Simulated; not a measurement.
# GaN: anisotropic transport of electrons

GaN (space group P6₃mc, No. 186), a = 3.183 Å and c = 5.184 Å. The plot compares the c axis with directions perpendicular to it, at 300 K. The bands were computed in the unnamed code with r²SCAN on 18 × 18 × 8 k-points. Transport follows from them with one relaxation time τ for all states and with bands that stay as they are when carriers are added.

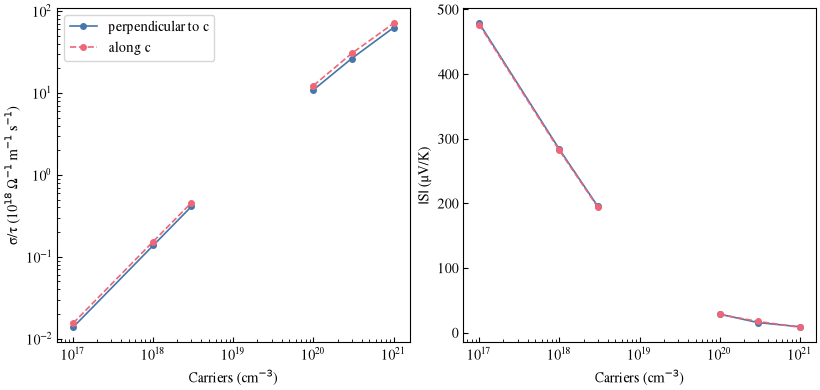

At 10²⁰ electrons per cm³ σ/τ is 1.1 times as large along c as perpendicular to it, and |S| is 28 µV/K in both. The ratio is that of σ/τ; a relaxation time that depends on direction would change it. Points that the mesh of k-points doesn't resolve are missing.

Wall times in the study that this comes from, which may hold more runs than are used here (unnamed code, r2SCAN, GaN, 4 atoms, cutoff 600 eV), all on 4 threads of Intel Xeon at 2.50GHz (Skylake/Cascade Lake), shared host:

| run | k-mesh | dense mesh | runs | wall time |
| --- | --- | --- | --- | --- |
| SCF | 6×6×4 | – | 1 | 4.3 s |
| cell relaxation | 9×9×6 | – | 2 | 16 to 43 s each |
| SCF, dense-mesh levels and bands, from a saved state | 9×9×6 | 18×18×8 | 1 | 20 s |
| SCF and states at listed k-points, from a saved state | 9×9×6 | – | 1 | 13 s |

Each time is that of one step. Some steps read the files of earlier runs, which need not all be listed here.
